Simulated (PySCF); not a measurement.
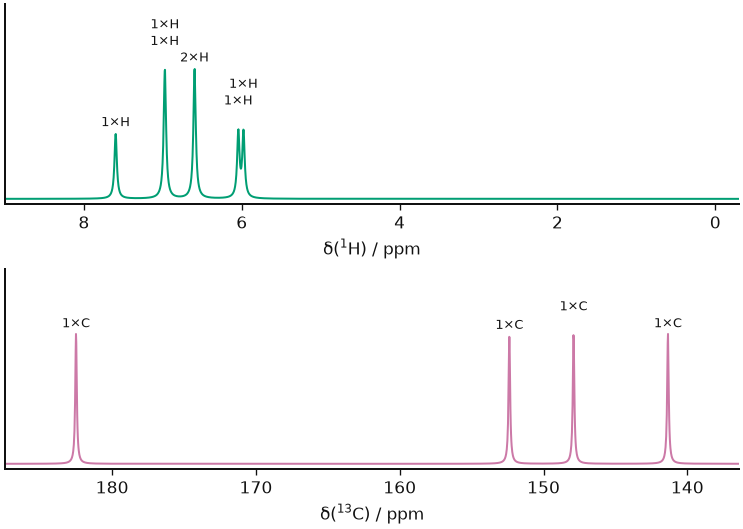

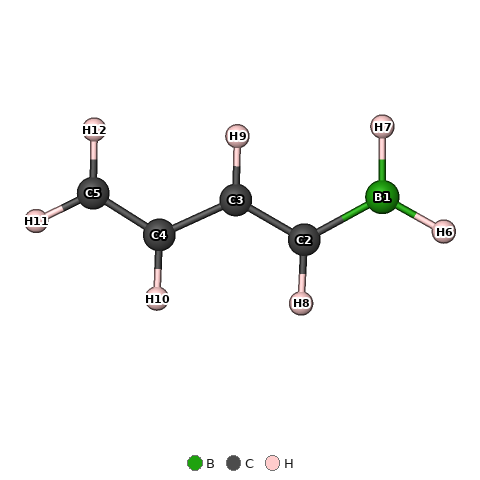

Spectrum and numbered structure of C₄H₇B, SMILES B/C=C/C=C. GIAO shifts, ωB97X-D/pcSseg-2, PySCF 2.14.0, at a PBE0-D3(BJ)/def2-SVP geometry (no frequency check), against TMS for ¹H and TMS for ¹³C computed at the same level. Gas phase, fully decoupled, line heights follow the number of nuclei, widths are arbitrary (no quadrupolar broadening); values of one conformer, averaged over nuclei that symmetry or rotation about single bonds exchange, these motions taken as fast; other conformers aren't averaged in.

Which atoms give which ¹H line?

| δ (ppm) | nuclei | atoms |
| --- | --- | --- |
| 7.60 | 1 | H9 |
| 6.98 | 1 | H8 |
| 6.97 | 1 | H10 |
| 6.60 | 2 | H6, H7 |
| 6.04 | 1 | H12 |
| 5.98 | 1 | H11 |

The order of signals that lie close, as those under 0.08 ppm apart, is within the error of the method.

Which atoms give which ¹³C line?

| δ (ppm) | nuclei | atoms |
| --- | --- | --- |
| 182.5 | 1 | C3 |
| 152.4 | 1 | C4 |
| 147.9 | 1 | C2 |
| 141.3 | 1 | C5 |

Run time: the wB97X-D/pcSseg-2 NMR shielding run behind this (12 atoms in its input) took 24 s on one thread (processor not recorded).
